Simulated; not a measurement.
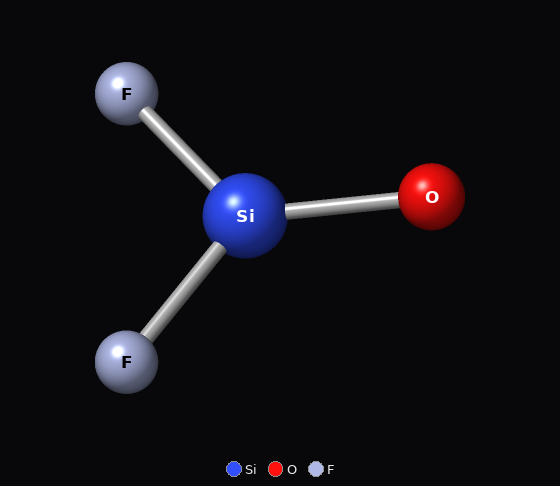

Harmonic vibrations computed with RKS PBE0-D4/def2-TZVP at a stationary point of the same level.

> Is this a minimum or a saddle point?

A minimum: no imaginary frequency, and the lowest mode lies at 336 cm⁻¹.

> List the wavenumbers.

6 modes: 336, 349, 367, 839, 1006, 1346 cm⁻¹.

The PBE0-D4/def2-TZVP vibrational analysis behind this (4 atoms in its input) needed 32 s (wall time) on 4 threads of Intel Xeon at 2.5 GHz. The host was shared with other jobs. The program was a development build.
